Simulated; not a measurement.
# WH5Cl2O4F: molecular dynamics (part 1 of 3)

System: WH5Cl2O4F.
Method: RKS PBE/def2-SVP.

It belongs to a series of runs on one base structure; here: dynamics from the highest image of the converged band. Figures and captions count atoms from 1; the log counts them from 0 in places.

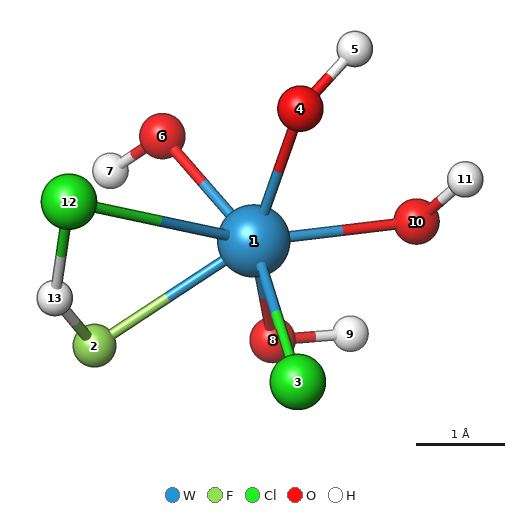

*The starting structure (ball-and-stick view, seen at a tilt; atoms are numbered from 1 in the order of the input). Sticks mark near contacts.*

Input
```yaml
crystal:
  periodic: [false, false, false]
  atoms:
    - { symbol: W, position_ang: [0.234902, 0.223974, 0.106186] }
    - { symbol: F, position_ang: [0.471202, -0.326035, 2.207389] }
    - { symbol: Cl, position_ang: [2.557752, 0.061216, 0.129113] }
    - { symbol: O, position_ang: [0.138905, 1.852579, -0.874572] }
    - { symbol: H, position_ang: [-0.404054, 1.969736, -1.676977] }
    - { symbol: O, position_ang: [-1.532352, 0.591922, 0.723999] }
    - { symbol: H, position_ang: [-1.898318, 0.000147, 1.412076] }
    - { symbol: O, position_ang: [-0.115988, -1.641678, 0.258723] }
    - { symbol: H, position_ang: [-0.278845, -2.074409, -0.606958] }
    - { symbol: O, position_ang: [0.047602, -0.450331, -1.726827] }
    - { symbol: H, position_ang: [0.331415, 0.19167, -2.406879] }
    - { symbol: Cl, position_ang: [0.824921, 2.233374, 1.965481] }
    - { symbol: H, position_ang: [0.712859, 0.786238, 2.465946] }
basis:
  gaussian: { orbitals: def2-SVP }
hamiltonian:
  xc: pbe
md:
  timestep: 0.5
  n_steps: 200
  ensemble: nve
  temperature: 300.0
  initial_velocities: maxwell_boltzmann
  seed: 2718
```

Run on 4 threads of Arm Neoverse V1, 24 GiB of memory available, shared host.

Launched with:
```bash
dft run input.yaml --threads 4 --pin off --max-ram 5120MiB --backend cpu --events-out ev --progress --plain --runs-dir out
```

What the program printed
```
Engine: dft, aarch64-unknown-linux-gnu
Functional definition: PBE
  parameter kappa = 0.804
  parameter beta = 0.06672455060314922
  exchange = pbe_x(kappa = kappa, mu = beta*pi^2/3)
  correlation = pbe_c(beta = beta)
1707 factors; their error is unknown
mean field evaluation 1: about -37801.8856 eV, gradient 1.2e2 eV
mean field evaluation 2: about -37478.0711 eV, gradient 3.6e2 eV
mean field evaluation 4: about -37821.8697 eV, gradient 5.2e1 eV
mean field evaluation 8: about -37827.2570 eV, gradient 2.7e0 eV
mean field evaluation 16: about -37827.1904 eV, gradient 6.8e-2 eV
mean field -37827.19041984 eV, -1390.1236077384 hartree, gradient 7.0e-5 eV, S^2 0.000000; 0 other end points of the search recorded, 0 dependent functions left out
the calculation of the forces begins
reference -37827.19049499 eV, -1390.1236105004 hartree; 47, 47 occupied and 116, 116 virtual orbitals, 1707 factors
md step     0: t =     0.00 fs  T =   300.0 K  F+E_penalty+E_count = -37827.19041984 eV  E_kin = 0.426558 eV  conserved = -37826.76386184 eV  (37 SCF iters)
these checks for a lower state are left out or cut short: starts, cluster_reference, orbital_swaps, neighbouring_geometries, increment
1707 factors; their error is unknown
mean field evaluation 32: about -37827.1821 eV, gradient 1.8e-5 eV
mean field -37827.18205486 eV, -1390.1233003311 hartree, gradient 1.8e-5 eV, S^2 0.000000; 0 other end points of the search recorded, 0 dependent functions left out
the calculation of the forces begins
reference -37827.18213003 eV, -1390.1233030938 hartree; 47, 47 occupied and 116, 116 virtual orbitals, 1707 factors
md step     1: t =     0.50 fs  T =   294.3 K  F+E_penalty+E_count = -37827.18205486 eV  E_kin = 0.418396 eV  conserved = -37826.76365850 eV  (33 SCF iters)
[... from here on the SCF iterations and repeated set-up lines of each step are left out, up to the last step ...]
md step     2: t =     1.00 fs  T =   280.3 K  F+E_penalty+E_count = -37827.16161621 eV  E_kin = 0.398507 eV  conserved = -37826.76310930 eV  (33 SCF iters)
md step     3: t =     1.50 fs  T =   263.8 K  F+E_penalty+E_count = -37827.13758656 eV  E_kin = 0.375108 eV  conserved = -37826.76247849 eV  (34 SCF iters)
md step     4: t =     2.00 fs  T =   251.4 K  F+E_penalty+E_count = -37827.11961300 eV  E_kin = 0.357498 eV  conserved = -37826.76211490 eV  (35 SCF iters)
md step     5: t =     2.50 fs  T =   246.9 K  F+E_penalty+E_count = -37827.11324940 eV  E_kin = 0.351026 eV  conserved = -37826.76222293 eV  (34 SCF iters)
md step     6: t =     3.00 fs  T =   249.1 K  F+E_penalty+E_count = -37827.11689786 eV  E_kin = 0.354184 eV  conserved = -37826.76271366 eV  (34 SCF iters)
md step     7: t =     3.50 fs  T =   253.1 K  F+E_penalty+E_count = -37827.12310160 eV  E_kin = 0.359817 eV  conserved = -37826.76328420 eV  (34 SCF iters)
md step     8: t =     4.00 fs  T =   252.8 K  F+E_penalty+E_count = -37827.12306790 eV  E_kin = 0.359430 eV  conserved = -37826.76363749 eV  (34 SCF iters)
md step     9: t =     4.50 fs  T =   244.5 K  F+E_penalty+E_count = -37827.11122758 eV  E_kin = 0.347590 eV  conserved = -37826.76363774 eV  (34 SCF iters)
md step    10: t =     5.00 fs  T =   228.0 K  F+E_penalty+E_count = -37827.08746137 eV  E_kin = 0.324142 eV  conserved = -37826.76331898 eV  (33 SCF iters)
md step    11: t =     5.50 fs  T =   206.7 K  F+E_penalty+E_count = -37827.05668686 eV  E_kin = 0.293865 eV  conserved = -37826.76282235 eV  (33 SCF iters)
md step    12: t =     6.00 fs  T =   185.9 K  F+E_penalty+E_count = -37827.02665702 eV  E_kin = 0.264317 eV  conserved = -37826.76234016 eV  (34 SCF iters)
md step    13: t =     6.50 fs  T =   170.8 K  F+E_penalty+E_count = -37827.00490073 eV  E_kin = 0.242837 eV  conserved = -37826.76206411 eV  (34 SCF iters)
md step    14: t =     7.00 fs  T =   164.3 K  F+E_penalty+E_count = -37826.99569602 eV  E_kin = 0.233577 eV  conserved = -37826.76211909 eV  (34 SCF iters)
md step    15: t =     7.50 fs  T =   165.7 K  F+E_penalty+E_count = -37826.99814351 eV  E_kin = 0.235645 eV  conserved = -37826.76249871 eV  (34 SCF iters)
md step    16: t =     8.00 fs  T =   171.1 K  F+E_penalty+E_count = -37827.00631411 eV  E_kin = 0.243264 eV  conserved = -37826.76304970 eV  (34 SCF iters)
md step    17: t =     8.50 fs  T =   174.5 K  F+E_penalty+E_count = -37827.01167023 eV  E_kin = 0.248142 eV  conserved = -37826.76352828 eV  (34 SCF iters)
md step    18: t =     9.00 fs  T =   171.0 K  F+E_penalty+E_count = -37827.00688142 eV  E_kin = 0.243182 eV  conserved = -37826.76369968 eV  (34 SCF iters)
md step    19: t =     9.50 fs  T =   159.0 K  F+E_penalty+E_count = -37826.98946220 eV  E_kin = 0.226015 eV  conserved = -37826.76344722 eV  (34 SCF iters)
md step    20: t =    10.00 fs  T =   141.1 K  F+E_penalty+E_count = -37826.96350842 eV  E_kin = 0.200652 eV  conserved = -37826.76285630 eV  (35 SCF iters)
md step    21: t =    10.50 fs  T =   123.8 K  F+E_penalty+E_count = -37826.93823299 eV  E_kin = 0.176006 eV  conserved = -37826.76222653 eV  (39 SCF iters)
md step    22: t =    11.00 fs  T =   113.5 K  F+E_penalty+E_count = -37826.92332536 eV  E_kin = 0.161403 eV  conserved = -37826.76192219 eV  (34 SCF iters)
md step    23: t =    11.50 fs  T =   113.5 K  F+E_penalty+E_count = -37826.92344999 eV  E_kin = 0.161325 eV  conserved = -37826.76212543 eV  (35 SCF iters)
md step    24: t =    12.00 fs  T =   121.5 K  F+E_penalty+E_count = -37826.93552125 eV  E_kin = 0.172822 eV  conserved = -37826.76269966 eV  (35 SCF iters)
md step    25: t =    12.50 fs  T =   131.8 K  F+E_penalty+E_count = -37826.95071853 eV  E_kin = 0.187413 eV  conserved = -37826.76330553 eV  (35 SCF iters)
md step    26: t =    13.00 fs  T =   137.8 K  F+E_penalty+E_count = -37826.95959033 eV  E_kin = 0.195948 eV  conserved = -37826.76364282 eV  (35 SCF iters)
md step    27: t =    13.50 fs  T =   135.8 K  F+E_penalty+E_count = -37826.95671516 eV  E_kin = 0.193118 eV  conserved = -37826.76359726 eV  (35 SCF iters)
md step    28: t =    14.00 fs  T =   126.2 K  F+E_penalty+E_count = -37826.94262785 eV  E_kin = 0.179397 eV  conserved = -37826.76323045 eV  (34 SCF iters)
md step    29: t =    14.50 fs  T =   112.7 K  F+E_penalty+E_count = -37826.92295796 eV  E_kin = 0.160246 eV  conserved = -37826.76271174 eV  (35 SCF iters)
md step    30: t =    15.00 fs  T =   101.0 K  F+E_penalty+E_count = -37826.90579270 eV  E_kin = 0.143542 eV  conserved = -37826.76225025 eV  (35 SCF iters)
md step    31: t =    15.50 fs  T =    95.9 K  F+E_penalty+E_count = -37826.89834219 eV  E_kin = 0.136306 eV  conserved = -37826.76203592 eV  (35 SCF iters)
md step    32: t =    16.00 fs  T =    99.7 K  F+E_penalty+E_count = -37826.90393714 eV  E_kin = 0.141768 eV  conserved = -37826.76216888 eV  (35 SCF iters)
md step    33: t =    16.50 fs  T =   111.0 K  F+E_penalty+E_count = -37826.92048847 eV  E_kin = 0.157885 eV  conserved = -37826.76260389 eV  (35 SCF iters)
md step    34: t =    17.00 fs  T =   125.2 K  F+E_penalty+E_count = -37826.94121341 eV  E_kin = 0.178054 eV  conserved = -37826.76315974 eV  (36 SCF iters)
md step    35: t =    17.50 fs  T =   136.4 K  F+E_penalty+E_count = -37826.95747970 eV  E_kin = 0.193887 eV  conserved = -37826.76359275 eV  (35 SCF iters)
md step    36: t =    18.00 fs  T =   139.9 K  F+E_penalty+E_count = -37826.96264031 eV  E_kin = 0.198949 eV  conserved = -37826.76369153 eV  (36 SCF iters)
md step    37: t =    18.50 fs  T =   135.0 K  F+E_penalty+E_count = -37826.95529647 eV  E_kin = 0.191919 eV  conserved = -37826.76337752 eV  (36 SCF iters)
md step    38: t =    19.00 fs  T =   124.9 K  F+E_penalty+E_count = -37826.94043141 eV  E_kin = 0.177656 eV  conserved = -37826.76277522 eV  (36 SCF iters)
md step    39: t =    19.50 fs  T =   116.2 K  F+E_penalty+E_count = -37826.92738291 eV  E_kin = 0.165187 eV  conserved = -37826.76219619 eV  (34 SCF iters)
md step    40: t =    20.00 fs  T =   114.7 K  F+E_penalty+E_count = -37826.92503895 eV  E_kin = 0.163062 eV  conserved = -37826.76197674 eV  (35 SCF iters)
md step    41: t =    20.50 fs  T =   122.7 K  F+E_penalty+E_count = -37826.93676149 eV  E_kin = 0.174514 eV  conserved = -37826.76224761 eV  (35 SCF iters)
md step    42: t =    21.00 fs  T =   137.6 K  F+E_penalty+E_count = -37826.95844022 eV  E_kin = 0.195607 eV  conserved = -37826.76283362 eV  (36 SCF iters)
md step    43: t =    21.50 fs  T =   153.1 K  F+E_penalty+E_count = -37826.98108170 eV  E_kin = 0.217685 eV  conserved = -37826.76339657 eV  (35 SCF iters)
md step    44: t =    22.00 fs  T =   163.3 K  F+E_penalty+E_count = -37826.99590471 eV  E_kin = 0.232238 eV  conserved = -37826.76366713 eV  (37 SCF iters)
md step    45: t =    22.50 fs  T =   165.3 K  F+E_penalty+E_count = -37826.99854254 eV  E_kin = 0.234978 eV  conserved = -37826.76356411 eV  (34 SCF iters)
md step    46: t =    23.00 fs  T =   159.8 K  F+E_penalty+E_count = -37826.99044600 eV  E_kin = 0.227274 eV  conserved = -37826.76317156 eV  (34 SCF iters)
md step    47: t =    23.50 fs  T =   151.2 K  F+E_penalty+E_count = -37826.97766693 eV  E_kin = 0.215001 eV  conserved = -37826.76266554 eV  (33 SCF iters)
md step    48: t =    24.00 fs  T =   144.8 K  F+E_penalty+E_count = -37826.96809253 eV  E_kin = 0.205841 eV  conserved = -37826.76225127 eV  (34 SCF iters)
md step    49: t =    24.50 fs  T =   144.9 K  F+E_penalty+E_count = -37826.96818781 eV  E_kin = 0.206087 eV  conserved = -37826.76210076 eV  (34 SCF iters)
md step    50: t =    25.00 fs  T =   153.3 K  F+E_penalty+E_count = -37826.98028483 eV  E_kin = 0.217999 eV  conserved = -37826.76228604 eV  (34 SCF iters)
md step    51: t =    25.50 fs  T =   167.9 K  F+E_penalty+E_count = -37827.00146922 eV  E_kin = 0.238730 eV  conserved = -37826.76273892 eV  (36 SCF iters)
md step    52: t =    26.00 fs  T =   183.8 K  F+E_penalty+E_count = -37827.02466679 eV  E_kin = 0.261395 eV  conserved = -37826.76327178 eV  (35 SCF iters)
md step    53: t =    26.50 fs  T =   195.5 K  F+E_penalty+E_count = -37827.04159658 eV  E_kin = 0.277946 eV  conserved = -37826.76365023 eV  (35 SCF iters)
md step    54: t =    27.00 fs  T =   198.9 K  F+E_penalty+E_count = -37827.04643286 eV  E_kin = 0.282744 eV  conserved = -37826.76368852 eV  (35 SCF iters)
md step    55: t =    27.50 fs  T =   193.6 K  F+E_penalty+E_count = -37827.03867842 eV  E_kin = 0.275341 eV  conserved = -37826.76333725 eV  (35 SCF iters)
md step    56: t =    28.00 fs  T =   183.6 K  F+E_penalty+E_count = -37827.02384717 eV  E_kin = 0.261104 eV  conserved = -37826.76274288 eV  (35 SCF iters)
md step    57: t =    28.50 fs  T =   175.1 K  F+E_penalty+E_count = -37827.01111311 eV  E_kin = 0.248897 eV  conserved = -37826.76221583 eV  (35 SCF iters)
md step    58: t =    29.00 fs  T =   173.4 K  F+E_penalty+E_count = -37827.00854380 eV  E_kin = 0.246480 eV  conserved = -37826.76206405 eV  (34 SCF iters)
md step    59: t =    29.50 fs  T =   180.1 K  F+E_penalty+E_count = -37827.01848492 eV  E_kin = 0.256108 eV  conserved = -37826.76237661 eV  (34 SCF iters)
md step    60: t =    30.00 fs  T =   192.2 K  F+E_penalty+E_count = -37827.03622511 eV  E_kin = 0.273266 eV  conserved = -37826.76295921 eV  (34 SCF iters)
md step    61: t =    30.50 fs  T =   203.5 K  F+E_penalty+E_count = -37827.05287464 eV  E_kin = 0.289388 eV  conserved = -37826.76348688 eV  (34 SCF iters)
md step    62: t =    31.00 fs  T =   208.6 K  F+E_penalty+E_count = -37827.06027517 eV  E_kin = 0.296559 eV  conserved = -37826.76371666 eV  (34 SCF iters)
md step    63: t =    31.50 fs  T =   204.8 K  F+E_penalty+E_count = -37827.05480095 eV  E_kin = 0.291217 eV  conserved = -37826.76358426 eV  (34 SCF iters)
md step    64: t =    32.00 fs  T =   193.6 K  F+E_penalty+E_count = -37827.03847255 eV  E_kin = 0.275295 eV  conserved = -37826.76317737 eV  (34 SCF iters)
md step    65: t =    32.50 fs  T =   179.3 K  F+E_penalty+E_count = -37827.01765348 eV  E_kin = 0.254983 eV  conserved = -37826.76267023 eV  (34 SCF iters)
md step    66: t =    33.00 fs  T =   167.4 K  F+E_penalty+E_count = -37827.00031310 eV  E_kin = 0.238051 eV  conserved = -37826.76226254 eV  (38 SCF iters)
md step    67: t =    33.50 fs  T =   162.3 K  F+E_penalty+E_count = -37826.99285029 eV  E_kin = 0.230732 eV  conserved = -37826.76211878 eV  (34 SCF iters)
md step    68: t =    34.00 fs  T =   165.4 K  F+E_penalty+E_count = -37826.99750340 eV  E_kin = 0.235201 eV  conserved = -37826.76230247 eV  (34 SCF iters)
md step    69: t =    34.50 fs  T =   174.9 K  F+E_penalty+E_count = -37827.01137213 eV  E_kin = 0.248630 eV  conserved = -37826.76274164 eV  (34 SCF iters)
md step    70: t =    35.00 fs  T =   185.9 K  F+E_penalty+E_count = -37827.02755497 eV  E_kin = 0.264298 eV  conserved = -37826.76325654 eV  (34 SCF iters)
md step    71: t =    35.50 fs  T =   192.9 K  F+E_penalty+E_count = -37827.03797655 eV  E_kin = 0.274345 eV  conserved = -37826.76363148 eV  (34 SCF iters)
md step    72: t =    36.00 fs  T =   192.1 K  F+E_penalty+E_count = -37827.03678881 eV  E_kin = 0.273096 eV  conserved = -37826.76369260 eV  (34 SCF iters)
md step    73: t =    36.50 fs  T =   182.6 K  F+E_penalty+E_count = -37827.02307177 eV  E_kin = 0.259689 eV  conserved = -37826.76338298 eV  (34 SCF iters)
md step    74: t =    37.00 fs  T =   168.0 K  F+E_penalty+E_count = -37827.00165463 eV  E_kin = 0.238838 eV  conserved = -37826.76281706 eV  (34 SCF iters)
md step    75: t =    37.50 fs  T =   154.0 K  F+E_penalty+E_count = -37826.98125062 eV  E_kin = 0.218979 eV  conserved = -37826.76227114 eV  (34 SCF iters)
md step    76: t =    38.00 fs  T =   146.4 K  F+E_penalty+E_count = -37826.97018812 eV  E_kin = 0.208138 eV  conserved = -37826.76205030 eV  (34 SCF iters)
md step    77: t =    38.50 fs  T =   147.4 K  F+E_penalty+E_count = -37826.97181433 eV  E_kin = 0.209529 eV  conserved = -37826.76228487 eV  (33 SCF iters)
md step    78: t =    39.00 fs  T =   154.5 K  F+E_penalty+E_count = -37826.98256409 eV  E_kin = 0.219736 eV  conserved = -37826.76282785 eV  (34 SCF iters)
md step    79: t =    39.50 fs  T =   162.3 K  F+E_penalty+E_count = -37826.99413554 eV  E_kin = 0.230769 eV  conserved = -37826.76336689 eV  (35 SCF iters)
md step    80: t =    40.00 fs  T =   165.0 K  F+E_penalty+E_count = -37826.99819043 eV  E_kin = 0.234558 eV  conserved = -37826.76363273 eV  (35 SCF iters)
md step    81: t =    40.50 fs  T =   159.6 K  F+E_penalty+E_count = -37826.99051734 eV  E_kin = 0.226990 eV  conserved = -37826.76352739 eV  (35 SCF iters)
md step    82: t =    41.00 fs  T =   147.4 K  F+E_penalty+E_count = -37826.97265472 eV  E_kin = 0.209532 eV  conserved = -37826.76312296 eV  (35 SCF iters)
md step    83: t =    41.50 fs  T =   132.4 K  F+E_penalty+E_count = -37826.95084624 eV  E_kin = 0.188247 eV  conserved = -37826.76259958 eV  (35 SCF iters)
md step    84: t =    42.00 fs  T =   120.3 K  F+E_penalty+E_count = -37826.93323796 eV  E_kin = 0.171066 eV  conserved = -37826.76217206 eV  (33 SCF iters)
md step    85: t =    42.50 fs  T =   115.7 K  F+E_penalty+E_count = -37826.92649634 eV  E_kin = 0.164483 eV  conserved = -37826.76201350 eV  (34 SCF iters)
md step    86: t =    43.00 fs  T =   120.2 K  F+E_penalty+E_count = -37826.93309275 eV  E_kin = 0.170907 eV  conserved = -37826.76218583 eV  (34 SCF iters)
md step    87: t =    43.50 fs  T =   132.0 K  F+E_penalty+E_count = -37826.95033151 eV  E_kin = 0.187716 eV  conserved = -37826.76261574 eV  (34 SCF iters)
md step    88: t =    44.00 fs  T =   146.5 K  F+E_penalty+E_count = -37826.97149792 eV  E_kin = 0.208368 eV  conserved = -37826.76312988 eV  (34 SCF iters)
```

Run time: the PBE/def2-SVP dynamics run behind this (13 atoms in its input) took 10 min of wall time on 4 threads of Arm Neoverse V1. The machine was shared, so the time is rough. The program was a development build.
